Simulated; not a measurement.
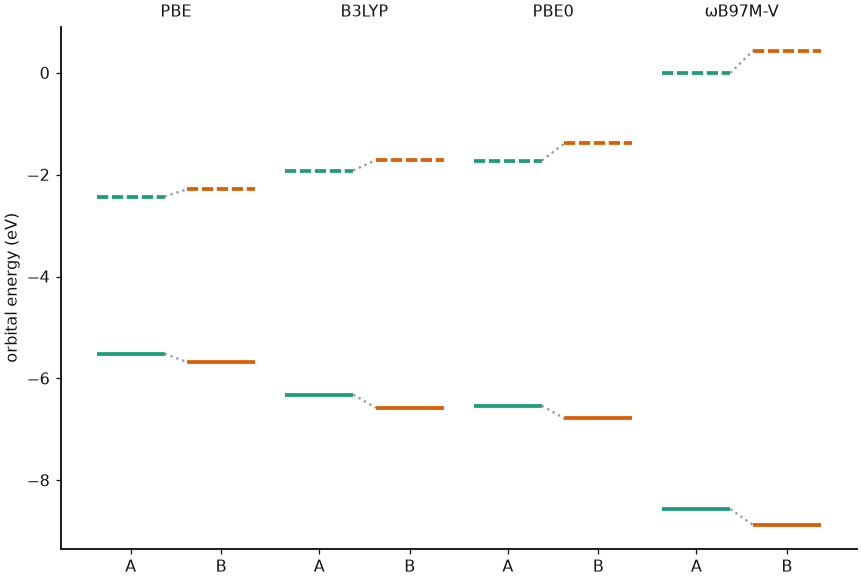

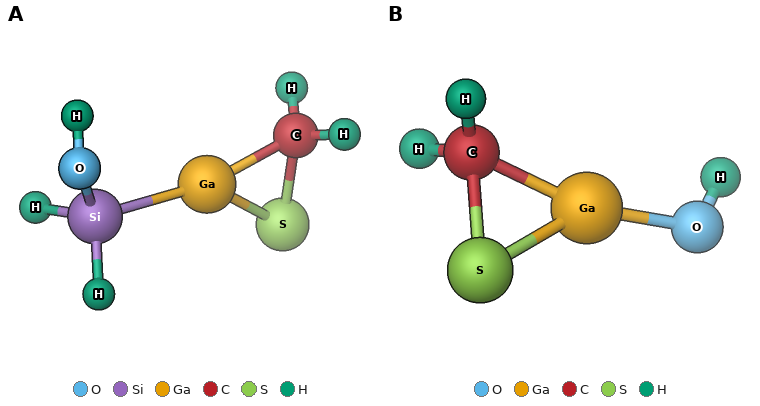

One change: A, CH₅GaOSSi (SMILES O[SiH2][Ga]1[CH2][S]1), becomes B, CH₃GaOS (SMILES [OH][Ga]1[CH2][S]1). SiH₃O (bound through Si) on Ga is replaced by OH. HOMO (solid) and LUMO (dashed) computed in def2-TZVPP at PBE0-D4/def2-TZVP geometries, both minima by their frequencies, gas phase. Empty levels above zero depend strongly on the basis.

> What does the change do to HOMO and LUMO?

PBE: the HOMO falls by 0.16 eV, the LUMO rises by 0.14 eV, and the separation goes from 3.09 to 3.40 eV. B3LYP: the HOMO falls by 0.26 eV, the LUMO rises by 0.21 eV, and the separation goes from 4.40 to 4.87 eV. PBE0: the HOMO falls by 0.25 eV, the LUMO rises by 0.33 eV, and the separation goes from 4.81 to 5.40 eV. ωB97M-V: the HOMO falls by 0.31 eV, the LUMO rises by 0.44 eV, and the separation goes from 8.56 to 9.31 eV.

> Do the functionals agree on the effect?

They agree on the direction for both levels; the HOMO shift lies between −0.31 and −0.16 eV and the LUMO shift between 0.14 and 0.44 eV, while the separations themselves differ by up to 5.9 eV between functionals.

Known limits of this run: one conformer of each flexible molecule.
